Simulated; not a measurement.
# A thicker film of BN (110) from two thinner ones

In a field along its normal an insulating film takes a dipole p. Written as a length, p/(ε₀AE), it should grow by 1 − 1/ε for each ångström added.

Set-up. Plane waves with PAW datasets (the program's set soft_2), PBEsol; zincblende films relaxed at a bulk in-plane lattice constant near the measured one, then held in weak fields of both signs with a dipole correction (A is the cell's area, E the outer field).

```
     run  distance between the outer atoms (Å)  p/(ε₀AE) (Å)
 5 units                                 5.093         5.810
 8 units                                 8.907         8.825
12 units                                14.003             ?
```

Q: Estimate the withheld value from the rows shown.

Two rows fix a line: slope = (8.825 − 5.810) / (8.907 − 5.093) = 0.7905, intercept 1.7840. That slope means ε = 1/(1 − 0.7905) = 4.77. At 14.003 it gives 0.7905 × 14.003 + 1.7840 = 12.853 Å, beyond the rows fitted. Rounding of the rows alone allows about ±0.003 Å there; two rows can't show whether the line holds.

The run itself gives 12.813 Å: a miss of −0.040 Å, or 0.3 % of the value. The length is met to within 1 %, though ε is more sensitive than the length: the two thickest films give ε = 4.60.

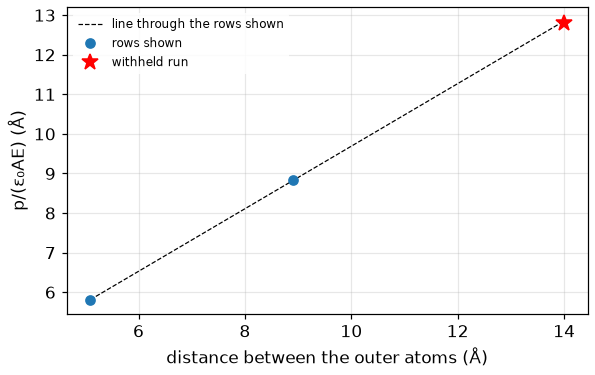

The fit and the withheld run.

Caveats: This is the electronic response alone. A unit is one step of the cut along the normal (a plane, a pair of planes or a cell), and the layers relax along it, away from their bulk spacing where the functional's lattice constant differs from the one held.

Measured cost of this study's runs, whether or not they are used above (PBEsol, BN, k-mesh 10×8×1, cutoff 420 eV), all on 4 threads of Arm Neoverse V2, shared host:

| run | atoms | runs | wall time |
| --- | --- | --- | --- |
| relaxation of atoms | 10 | 3 | 15 to 23 s each |
| SCF | 10 | 3 | 5.6 to 6.4 s each |
| relaxation of atoms | 16 | 1 | 48 s |
| SCF | 16 | 3 | 12 to 14 s each |
| relaxation of atoms | 24 | 3 | 67 s to 1.7 min each |
| SCF and DOS | 24 | 1 | 30 s |
| SCF | 24 | 2 | 33 s each |

[Logs are printed without paths, hosts, clocks, repeated set-up lines and the standing remarks that a program may print on its own settings, such as how far it seeks lower states.]
